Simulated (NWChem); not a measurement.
AlH3: optimise calculation

AlH3, set up with SPW92/def2-TZVPD, RKS (NWChem 7.3.0).

The geometry comes from this level: GFN2-xTB.

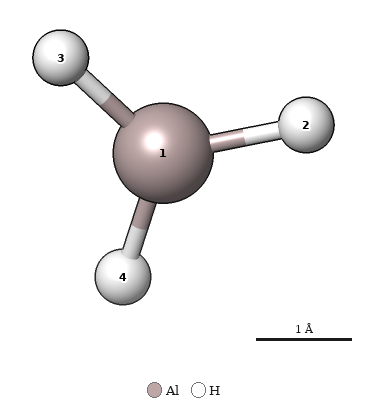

Fig. 1: The structure as given in the input (ball-and-stick view, seen at an oblique angle; atoms are numbered from 1 in the order of the input). Sticks mark near contacts.

## The input
```
start alh3
memory stack 880 mb heap 220 mb global 1100 mb
charge 0

geometry
zmatrix
  Al
  H 1 1.553028
  H 1 1.552992 2 120.00052
  H 1 1.552909 3 119.9983 2 -179.99618
end
end

basis "ao basis" spherical bse
* library def2-TZVPD
end

dft
xc slater pw91lda
grid medium
convergence energy 1e-06
direct
print low
end

driver
maxiter 60
end

task dft optimize
```

Run on 1 thread of AMD EPYC (Zen 5), 64 GiB of memory available, shared host.

Launched with:
```bash
nwchem alh3.nw > alh3.out
```

## The program's output
```
Northwest Computational Chemistry Package (NWChem) 7.3.0
             --------------------------------------------------------

           Job information
           ---------------

    nwchem branch   = 7.3.0
    use scalapack   = T
    input           = alh3.nw
    prefix          = alh3.
    data base       = ./alh3.db
    status          = startup
    nproc           =        1

           Memory information
           ------------------

    heap     =     28835840 doubles =      220.0 Mbytes
    stack    =    115343357 doubles =      880.0 Mbytes
    global   =    144179200 doubles =     1100.0 Mbytes (distinct from heap & stack)
    total    =    288358397 doubles =     2200.0 Mbytes
    verify   = yes
    hardfail = no

           Directory information
           ---------------------

  0 permanent = .
  0 scratch   = .

                                NWChem Input Module
                                -------------------

 Scaling coordinates for geometry "geometry" by  1.889725989
 (inverse scale =  0.529177249)

 D3H symmetry detected

                             Geometry "geometry" -> ""
                             -------------------------

 Output coordinates in angstroms (scale by  1.889725989 to convert to a.u.)

  No.       Tag          Charge          X              Y              Z
 ---- ---------------- ---------- -------------- -------------- --------------
    1 Al                  13.0000    -0.00000357    -0.00000428     0.00000560
    2 H                    1.0000     1.50078910    -0.39940049    -0.00002428
    3 H                    1.0000    -0.40451687     1.49937998    -0.00002428
    4 H                    1.0000    -1.09622582    -1.09992388    -0.00002429

      Atomic Mass
      -----------

      Al                26.981540
      H                  1.007825

 Effective nuclear repulsion energy (a.u.)      13.8794611041

            Nuclear Dipole moment (a.u.)
            ----------------------------
        X                 Y               Z
 ---------------- ---------------- ----------------
     0.0000000000    -0.0000000000     0.0000000000

      Symmetry information
      --------------------

 Group name             D3h
 Group number             27
 Group order              12
 No. of unique centers     2

      Symmetry unique atoms

     1    2

                                Z-matrix (user)
                                --------

 Units are Angstrom for bonds and degrees for angles

      Type          Name      I     J     K     L     M      Value
      ----------- --------  ----- ----- ----- ----- ----- ----------
    1 Stretch                  2     1                       1.55303
    2 Stretch                  3     1                       1.55299
    3 Bend                     3     1     2               120.00052
    4 Stretch                  4     1                       1.55291
    5 Bend                     4     1     3               119.99830
    6 Torsion                  4     1     3     2        -179.99618

 ------------------------------------------------------------------------
 sym_geom_project: sym_center_map is inconsistent with requested accuracy                   6
 ------------------------------------------------------------------------
 ------------------------------------------------------------------------
  current input line :
    12: end
 ------------------------------------------------------------------------
 ------------------------------------------------------------------------
 There is an error in the input file
 ------------------------------------------------------------------------

0:sym_geom_project: sym_center_map is inconsistent with requested accuracy:Received an Error in Communication
  Errorcode: 6
```

## Outcome

```tsv
quantity	value
outcome	refused by the program
```

## What went wrong

The program refused the input: “sym_geom_project: sym_center_map is inconsistent with requested accuracy”

The NWChem run behind this (4 atoms in its input) lasted 0.53 s of wall time on one thread of AMD EPYC 9R45 (Zen 5). The machine was shared with other jobs.
